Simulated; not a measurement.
# Where the states of amorphous Ta₂O₅ at 6.98 g/cm³ lie

Amorphous Ta₂O₅ at 6.98 g/cm³. The cell has 77 atoms. It was melted and quenched with a machine-learned potential, then relaxed with the functional used here. Calculated with the PBE functional (a plane-wave cutoff of 420 eV and the Γ point alone). The curves show what each element contributes.

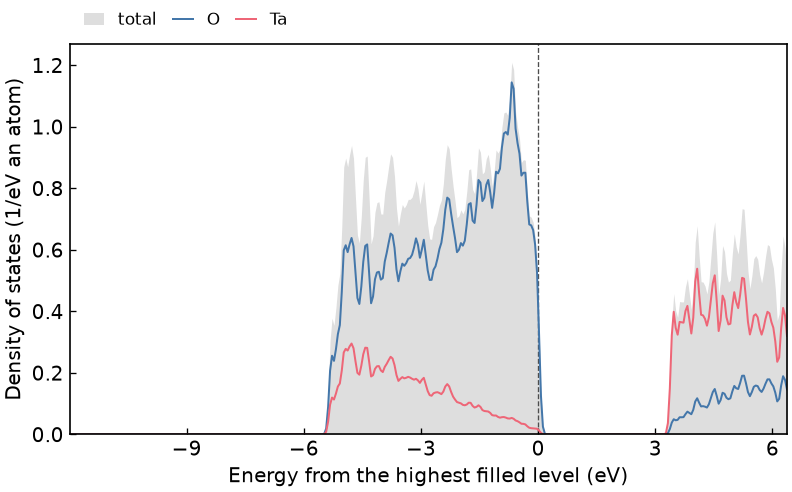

The gap between the highest filled and the lowest empty level is 3.4 eV. Only the Γ point was run; other k-points may narrow this a little. The uppermost 1.5 eV of filled states are almost all O p. In the first eV above the gap, Ta d has the largest share (about 80 %). Gaps from PBE are as a rule too small. Spin–orbit coupling is left out. This cell is one sample of the disorder; single levels at the edges of the gap, and with them its width, differ from sample to sample.

Cost of the run (SCF and DOS, PBE, Ta2O5, 77 atoms, k-mesh 1×1×1, cutoff 420 eV): 12 s of wall time on 4 threads of AMD EPYC 9B14 (Zen 4), shared host.
